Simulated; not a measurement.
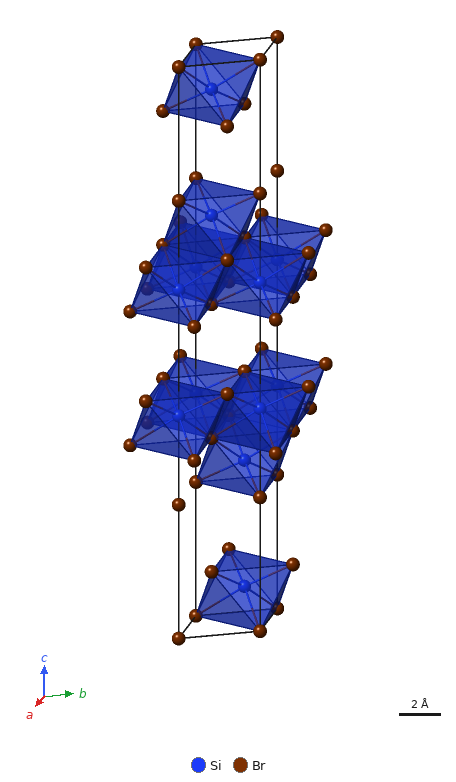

The structure as given in the input (polyhedral view of the cell 3 times as large as that of the calculation, set on its symmetry axes, seen slightly off an axis; polyhedra are completed across the faces of the cell).

**Run report: Si$_{2}$Br$_{3}$, single-point calculation**

System: Si$_{2}$Br$_{3}$ (5 atoms in the cell).
Method: DFT, PBE, plane waves, PAW, no spin polarisation.

The structure was made by swapping elements on the sites of another compound; it need not be a known phase.

The input:
```yaml
crystal:
  lattice:
    - [2.1324294958, 1.2311587434, 9.8421820721]
    - [-2.1324294958, 1.2311587434, 9.8421820721]
    - [0.0, -2.4623174868, 9.8421820721]
  atoms:
    - { symbol: Si, position: [0.3896546333, 0.3896546333, 0.3896546333] }
    - { symbol: Si, position: [0.6103453667, 0.6103453667, 0.6103453667] }
    - { symbol: Br, position: [0.0, 0.0, 0.0] }
    - { symbol: Br, position: [0.2341204235, 0.2341204235, 0.2341204235] }
    - { symbol: Br, position: [0.7658795765, 0.7658795765, 0.7658795765] }
basis:
  ecutwfc: 420
kpoints:
  mp_grid: { grid: [12, 12, 12], shift: [0.5, 0.5, 0.5] }
hamiltonian:
  xc: pbe
scf:
  occupations: { method: gaussian, width: 0.1 }
  algorithm: density_mixing
  eigensolver: { kind: davidson }
output:
  forces: true
  eigenvalues: true
  stress: true
```

Launched with:
```bash
dft run input.yaml --threads 1 --pin off --max-ram 2560MiB --backend cpu --events-out ev --progress --plain --runs-dir out
```

Log:
```
basis.fft_grid_basis auto: the FFT boxes are laid along the combinations [[1, 0, -1], [0, 1, -1], [0, 0, 1]] of the cell's own vectors, 4.265, 4.265 and 10.146 Å long. The dense box has 30×30×72 points. Along the cell's own vectors, as sized, it would have 72×72×72, 5.76 times as many. Of the 12 symmetry operations that the crystal satisfies within crystal.symmetry.tolerance (time reversal apart; of a slab, those that keep its plane) the dense box along the cell's own vectors carries 12, and the one as laid loses 8 of those. basis.fft_grid_basis: typed keeps the cell's own vectors: state it where this run's energies or levels are differenced outside the engine with another run's, or held beside a run that keeps those vectors.
Engine: dft, x86_64-unknown-linux-gnu
Pseudopotentials: kind: paw
Pseudopotential: Si, paw, valence charge 4, recommended cutoff 420 eV (normal), Si.paw
Pseudopotential: Br, paw, valence charge 7, recommended cutoff 420 eV (normal), Br.paw
Functional definition: PBE
  parameter kappa = 0.804
  parameter beta = 0.06672455060314922
  exchange = pbe_x(kappa = kappa, mu = beta*pi^2/3)
  correlation = pbe_c(beta = beta)
Crystal: 5 atoms, lattice volume = 155.036 Å³
Basis set: ecut = 420 eV, 3021 PW (Γ), FFT grids on a1−a3, a2−a3, a3, exchange–correlation on 60×60×144 points (8 copies of the dense FFT grid, shifted against one another)
Bands: 20, of which v1, the nominal top of the filled ones, is band 15 counted from 1 (14 counted from 0)
Symmetry: 12 space group operations
Space group: R-3m (ITA 166), of the structure as read, at distance tolerance 5.4e-5 Å
k-points: 182 of 1728
Non-local potential: Si, projectors of the file, l = 0: 2, l = 1: 2, l = 2: 2
Non-local potential: Br, projectors of the file, l = 0: 2, l = 1: 2, l = 2: 2
PAW form: soft (Blöchl's): semilocal exchange-correlation on the pseudo side does not see the compensation charge
PAW one-centre angular grid: Si, 110 points (default); XC on 64 Gauss nodes
PAW one-centre angular grid: Br, 110 points (default); XC on 64 Gauss nodes
Initial density: superposition of atomic densities (neutral atoms: chi_scale 0, normalization atom), corrected by the library's trained network
Initial wavefunctions: pseudopotential atomic-orbital guess
Functional: x = pbe(κ = 0.804, μ = 0.2195149727645171), c = pbe(β = 0.06672455060314922)
SCF iter   1: F=—  HF=-9620.551689 eV  |F-HF|=—  |Δ(HF+E_count)|=         —  Δρ=2.68e-3  dr2=4.80e-2  ethr=1.77e-3  ⟨swp⟩=5.6  Hψ=15796  notcnv=0
preconditioner: auto → LDOS  [metal: Δε(μ)=0.006 eV  Ē_g=6.473 eV  σ=0.100 eV  W_gap=0.03  n_scr=30 (ndim 8)  ℏωp=14.3 eV  f_vac=0.100  D(μ)=3.49/eV (n_scr^D=30)  β→1.0]
SCF iter   2: F=—  HF=-9620.548206 eV  |F-HF|=—  |Δ(HF+E_count)|=   3.48e-3  Δρ=2.32e-3  dr2=1.94e-2  ethr=1.66e-4  ⟨swp⟩=3.3  Hψ=9432  notcnv=0  defer=3
iter 3 solved again at ethr=2.40e-6 eV; its pass at ethr=6.69e-5 eV (dr2=6.97e-4 eV) is discarded
SCF iter   3: F=—  HF=-9620.545160 eV  |F-HF|=—  |Δ(HF+E_count)|=   3.05e-3  Δρ=3.57e-4  dr2=7.14e-4  ethr=2.40e-6  ⟨swp⟩=3.0  Hψ=14508  notcnv=0
SCF iter   4: F=—  HF=-9620.545202 eV  |F-HF|=—  |Δ(HF+E_count)|=   4.23e-5  Δρ=1.41e-4  dr2=6.22e-5  ethr=2.40e-6  ⟨swp⟩=3.0  Hψ=7159  notcnv=0
SCF iter   5: F=—  HF=-9620.545220 eV  |F-HF|=—  |Δ(HF+E_count)|=   1.77e-5  Δρ=3.23e-5  dr2=1.82e-6  ethr=2.15e-7  ⟨swp⟩=3.0  Hψ=7044  notcnv=0
SCF iter   6: F=—  HF=-9620.545222 eV  |F-HF|=—  |Δ(HF+E_count)|=   2.45e-6  Δρ=8.26e-6  dr2=1.22e-7  ethr=6.29e-9  ⟨swp⟩=3.8  Hψ=9327  notcnv=0
SCF iter   7: F=-9620.545222 eV  HF=-9620.545222 eV  |F-HF|=2.63e-9  |Δ(HF+E_count)|=   5.99e-8  Δρ=1.89e-6  dr2=8.05e-9  ethr=4.20e-10  ⟨swp⟩=3.0  Hψ=8678  notcnv=0
SCF 1 converged in 7 iterations: F = -9620.545222 eV  dr2 = 8.05e-9
  Residual-converged pass: ⟨swp⟩=3.8  Hψ=9025  notcnv=0  max |occ|·‖R‖ = 6.6e-6 eV (tolerance 6.7e-6 eV)  dr2=8.11e-9  dr2_onsite=1.36e-10  max |Δocc| = 2.6e-8
  greatest PAW one-centre occupation: 0.925 electrons in one spin orbital (limit 2), on the Br atom at site 2 (counted from 0), in its partial waves of l = 0
SCF converged after 7 iterations
Free energy (F): -9620.545222 eV
Harris-Foulkes:  -9620.545222 eV  (|F-HF|=2.63e-9)
Internal energy: -9620.528217 eV  (E = F + TS)
E sigma→0 (E₀):  -9620.536719 eV
Entropy (-TS):   -0.017005 eV (-3.401 meV/atom)
Fermi energy:    4.500198 eV
--- Per-component energies (eV) ---
  E_band       = -82.112644
  E_kinetic    = 466.386920
  E_local      = -964.848007  (includes V_loc(G=0)·N_el)
  E_nonlocal   = 264.823801
  E_hartree    = 292.470387
  E_xc         = -897.708634
  E_vxc        = -395.786989  (∫ρ·V_xc dr)
  E_paw        = -7763.226796  (= ΣΔE_a)
  E_vpaw       = -37.628789  (= ΣTr[D̂ρ^β])
  E_aug_tail   = 0.000017  (compensation charges beyond the density's cutoff)
  E_ewald      = -1018.425906
  E_smearing   = -0.017005  (= −TS)
  E_closure    = 0.000000  (closes the sum)
  Σ components = -9620.545222   (vs F -9620.545222, Δ=0.00e0)
--- Forces (eV/Å), atoms counted from 1 ---
  atom   1  Si     0.00000000    -0.00000000     0.00011431
  atom   2  Si    -0.00000000     0.00000000    -0.00011431
  atom   3  Br    -0.00000000     0.00000000    -0.00000000
  atom   4  Br     0.00000000    -0.00000000     0.00129922
  atom   5  Br    -0.00000000     0.00000000    -0.00129922
  max |Σ_I F_I| component: 6.71e-30 eV/Å
--- Stress (GPa, compression-positive) ---
       -0.004136       0.000000      -0.000000
        0.000000      -0.004136       0.000000
       -0.000000       0.000000      -0.002492
  P = ⅓ Tr σ = -0.0036 GPa (-0.036 kbar)
--- Band table (eV; the first three rows and the last of 182) ---
  k-point 0: bands = ["-12.5710", "-12.0872", "-11.8740", "-3.8198", "-2.8805", "0.0032", "0.0032", "0.1353", "0.1353", "0.1823", "0.1823", "0.9249", "1.0197", "1.6021", "3.4492", "4.6121", "4.6121", "5.2356", "5.8331", "5.8331"]
  k-point 1: bands = ["-12.5468", "-12.0719", "-11.8672", "-3.8232", "-2.9981", "-0.2918", "-0.1888", "-0.0596", "0.1246", "0.1583", "0.2744", "0.9133", "1.2614", "1.6880", "3.6659", "4.4671", "4.7110", "5.5429", "5.7681", "5.9003"]
  k-point 2: bands = ["-12.4786", "-12.0283", "-11.8506", "-3.8465", "-3.2987", "-0.8168", "-0.4560", "-0.3946", "-0.0018", "0.0983", "0.3777", "0.8491", "1.6271", "1.7315", "4.0281", "4.7498", "4.9603", "5.3827", "6.0918", "6.2143"]
  k-point 181: bands = ["-12.5409", "-12.0959", "-11.8487", "-3.8463", "-2.9659", "-0.3135", "-0.1875", "-0.0115", "0.1178", "0.1840", "0.2802", "0.6805", "1.5513", "1.5838", "3.6693", "4.4250", "4.7178", "5.5467", "5.7924", "5.8853"]
```

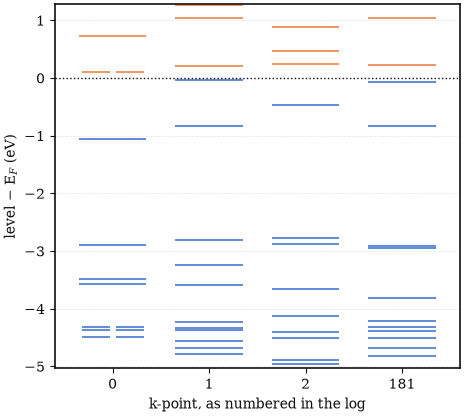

Kohn–Sham levels near the Fermi level (dotted) at the few k-points that the log prints; levels within 0.02 eV of each other stand side by side. The system is metallic on the full mesh.

Key numbers:

| quantity | value |
| --- | --- |
| outcome | converged |
| space group (tolerance 0.01 Å) | R-3m (166) |
| electrons treated | 29 |
| free energy | −9620.5452 eV |
| Fermi energy | 4.500 eV |
| gap on the k-point mesh | none (metallic) |
| pressure | 0.00 GPa |
| largest force (length of the vector) | 0.001 eV/Å |
| hardware | 1 thread of Intel Xeon (Granite Rapids), 128 GiB of memory available, shared host |
| wall time | 19 s |
| peak memory | 0.6 GiB |

Settings chosen away from the usual ones: scf.algorithm set to density_mixing; scf.eigensolver.kind set to davidson; kpoints.mp_grid.shift set to [0.5, 0.5, 0.5]. The cell holds an odd number of electrons but the run has no spin polarisation, so it comes out as a metal.
